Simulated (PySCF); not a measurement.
```xyz
2

Sb    0.0000    0.0000   -1.2370
Sb    0.0000    0.0000    1.2370
```

Core potentials replace the inner electrons of Sb.

The calculation used PBE0/cc-pVTZ(-PP), non-relativistic Hamiltonian with scalar-relativistic core potentials where named, at a bond length of 2.474 Å in PySCF 2.14.0.

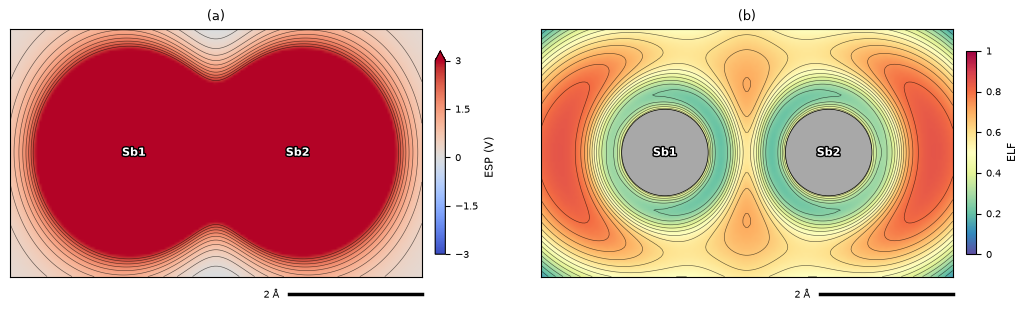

Sb$_{2}$. (a) molecular electrostatic potential; (b) ELF on a plane that holds the molecular axis. Grey discs cover the atomic cores in the ELF map.

What does the map show?

Answer.
- The section cuts through Sb sites.
- Sb–Sb (2.47 Å): the ELF reaches about 0.55 near the midpoint.
- The ELF also peaks beside Sb1 and Sb2, away from the bonds: lone-pair regions.
- The potential has no marked negative region in this plane.
